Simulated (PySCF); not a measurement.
# C3H9Bi, SMILES `C[Bi](C)C`: electronic structure

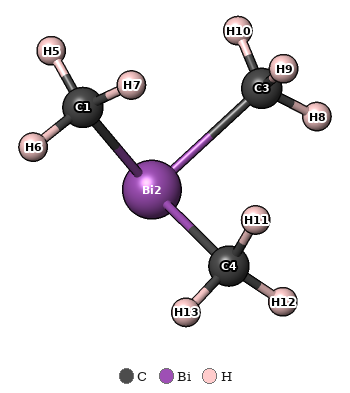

The molecule, with its atoms numbered as below. No frequency check shows the geometry to be a minimum.

Cartesian coordinates (Å):

```
C1       1.8532    0.3202   -0.9400
Bi2      0.0002   -0.0001    0.3278
C3      -1.2046    1.4455   -0.9371
C4      -0.6502   -1.7653   -0.9383
H5       2.2860    1.2889   -0.7299
H6       2.5875   -0.4495   -0.7240
H7       1.5761    0.2723   -1.9832
H8      -2.2596    1.3357   -0.7259
H9      -1.0258    1.2306   -1.9808
H10     -0.9026    2.4632   -0.7312
H11     -0.5547   -1.5019   -1.9817
H12     -1.6824   -2.0128   -0.7314
H13     -0.0274   -2.6243   -0.7287
```

## 1. Bonding charge

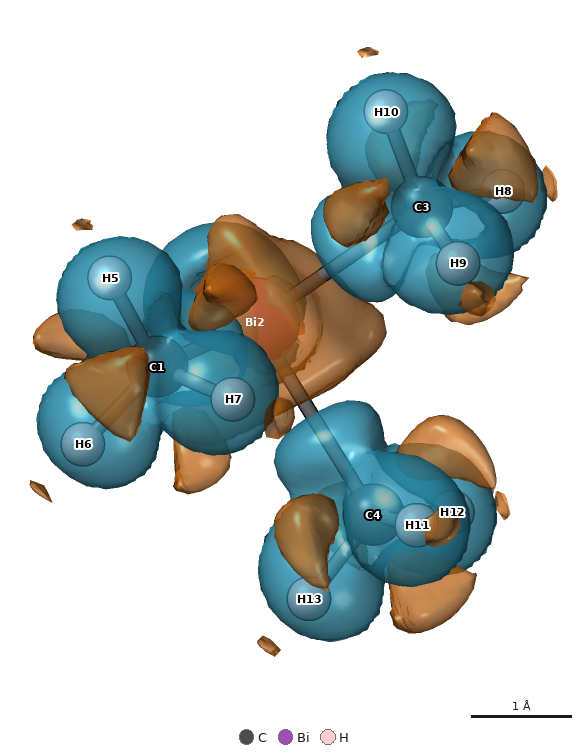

Deformation density (molecule less spherical, spin-averaged free atoms at the same positions), surfaces at ±0.04 e/Å³; light blue: gain, orange: loss.

Level of theory: B3LYP/def2-SVPD (PySCF), at a geometry from GFN2-xTB. Core potentials replace the inner electrons of Bi; spin–orbit coupling isn't included.

Q: Describe the bonding that the map shows.

A: C1–H7, C4–H11 and C3–H9: +0.67 e/Å³ at the bond critical point (bond length 1.08 Å). C3–H10, C4–H12, C1–H5, C4–H13 and 2 more like them: +0.66 e/Å³ at the bond critical point (bond length 1.08 Å). Bi2–C3, Bi2–C4 and C1–Bi2: +0.09 e/Å³ at the bond critical point (bond length 2.27 Å). In all, 2.6 electrons gather in the regions of gain relative to the promolecule. A small or negative value marks a very polar bond, one between electron-rich atoms, whose free-atom densities already overlap strongly, a long bond to a heavier atom, or a closed-shell contact such as a hydrogen bond.

Q: Where do the Hirshfeld charges lie?

A: The highest Hirshfeld charge is on Bi2 (+0.36 e), the lowest on C1, C3 and C4 (−0.20 e).

| atom | charge (e) |
| --- | --- |
| C1 | −0.20 |
| Bi2 | +0.36 |
| C3 | −0.20 |
| C4 | −0.20 |
| H5 | +0.03 |
| H6 | +0.03 |
| H7 | +0.03 |
| H8 | +0.03 |
| H9 | +0.03 |
| H10 | +0.03 |
| H11 | +0.03 |
| H12 | +0.03 |
| H13 | +0.03 |

## 2. Bond critical points

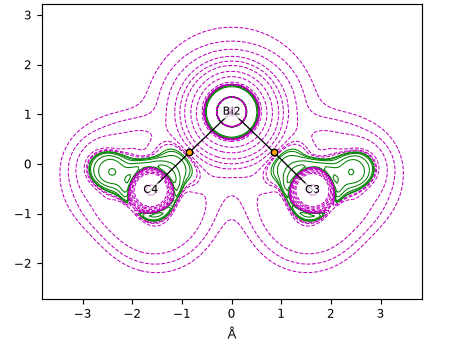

Negative Laplacian of the density (−∇²ρ) in the plane of Bi2, C3 and C4 (solid green lines positive, dashed magenta lines negative, contours at ±0.02 to ±8 a.u.), with bond paths and bond critical points (dots).

Q: At which bond critical points in this plane is charge locally concentrated, and at which depleted?

A: At none is it concentrated. Depleted (∇²ρ > 0): Bi2–C3 and Bi2–C4 (+0.11 a.u., H = −0.033).

## 3. Local ionisation energy

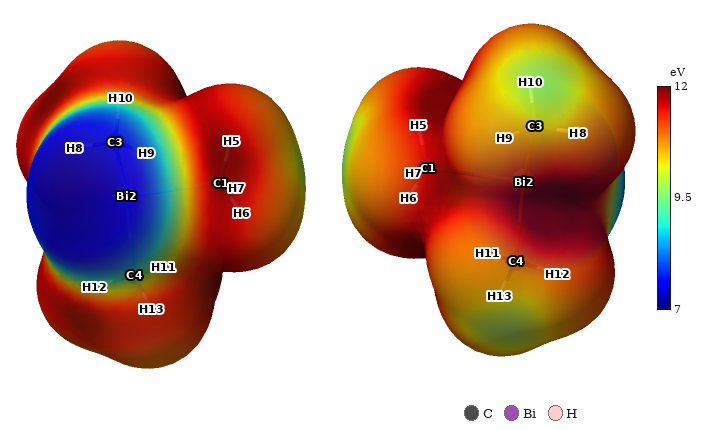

Average local ionisation energy on the surface of electron density 0.001 a.u. (back view left, front view right).

Q: Locate the minima of the map.

A: The lowest value is 7.1 eV, 2.5 Å from Bi2. Further minima include 9.6 eV, near H6 (1.89 Å), H5 (1.92 Å), H7 (2.01 Å) and C1 (2.02 Å), and at like points elsewhere. For comparison, the highest occupied orbital lies at −6.5 eV.

Q: What volume does the surface enclose, and what is the dipole moment?

A: About 142 Å³; the dipole moment is 0.3 D.

## 4. In an electric field

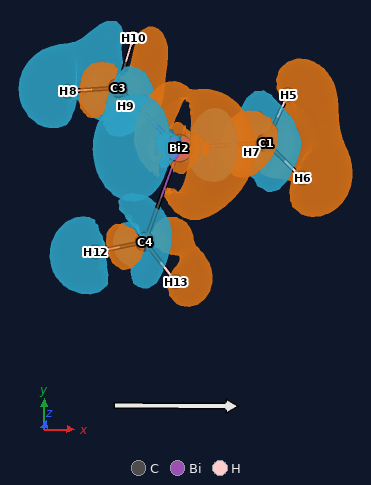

Change of the electron density in a uniform field of 0.21 V/Å along +x (arrow), surfaces at ±0.0015 e/Å³ (light blue: gain, orange: loss).

Computed with PySCF, B3LYP/def2-SVPD, geometry: GFN2-xTB. Core potentials replace the inner electrons of Bi; spin–orbit coupling isn't included.

Q: How large is the response?

A: The induced dipole is 0.95 D (along the field); α along this axis, from the fields in both directions, is 94 bohr³ (13.9 Å³).

Q: Which atoms gain and lose the most charge?

A: Electrons gather most on H8 (Hirshfeld charge changes by −0.010 e) and leave H6 most (+0.009 e); 0.077 electrons are displaced in all.

## 5. Removing or adding an electron

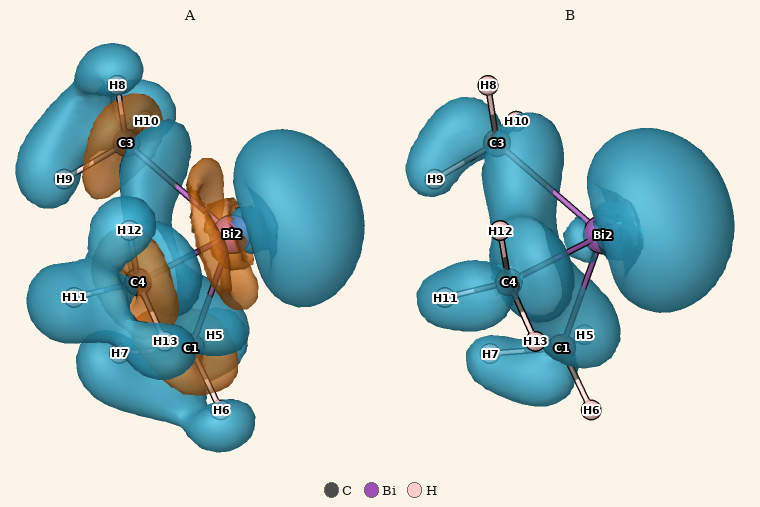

The Fukui function f⁻ from two separate SCF calculations and the density of the HOMO, at ±0.015 e/Å³ (light blue positive, orange negative).

Q: Which panel is which, and how good is the frozen-orbital picture?

A: A is f⁻ (it has negative regions), B the HOMO density. The HOMO lies on Bi2 (57 %) and C1, C3 and C4 (10 % each); f⁻ (Hirshfeld-condensed) is largest on Bi2 (0.39); the vertical ionisation energy is 8.58 eV (the stability of the cation's solution wasn't checked). Relaxation shifts 26 % of the electron between atoms. The orbital energy is −6.47 eV.

Cost: 3 timed runs behind this (inputs of 13 atoms) took 22 to 60 s of wall time each, on one thread of Intel Xeon Platinum 8259CL (Skylake/Cascade Lake). The hosts were shared with other jobs, which can slow a run.
